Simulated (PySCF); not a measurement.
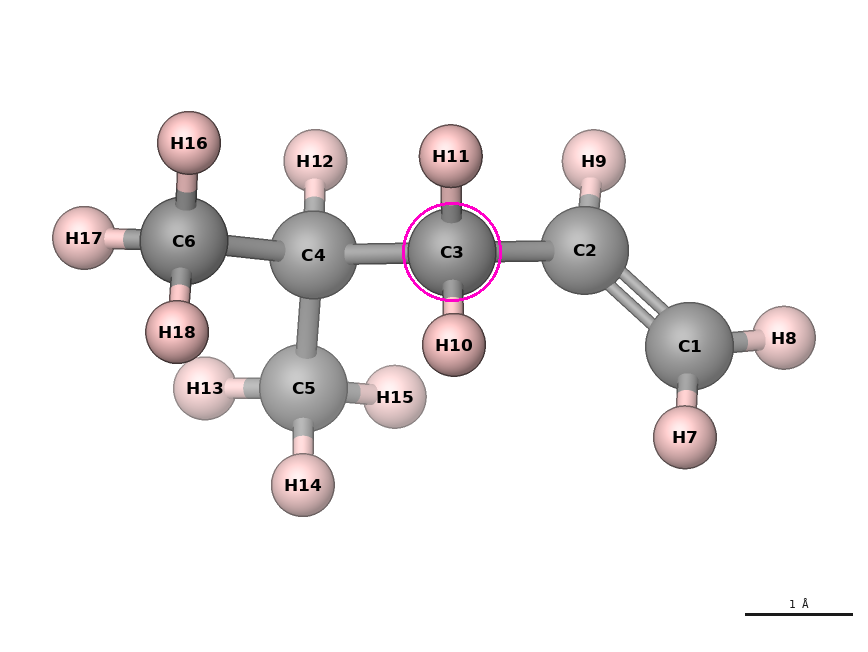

Orthographic view. Atoms fade into the background with distance from the viewer. Computed geometry: PBE0-D3(BJ)/def2-SVP optimisation. No frequency run is at hand to confirm it as a minimum.

### Which atoms are bonded to the circled atom?

The circled atom is C3; it is bonded to C2, C4, H10, H11.

### What is the shortest path along bonds from the circled atom to H17?

C3–C4–C6–H17, 3 bonds; through space the two are 3.49 Å apart.

### Of C2 and H9, which is nearer the viewer?

C2; the bond to H9 points away from the viewer, so it looks shorter than its 1.10 Å.

### Which two atoms are farthest apart in space?

H8 and H17, 6.69 Å.

Time and hardware: the PBE0-D3(BJ)/def2-SVP geometry optimisation behind this (18 atoms in its input) took 79 s of wall time on one thread of Intel Xeon Platinum 8259CL, with a peak memory of 0.63 GiB. The host was shared with other jobs.
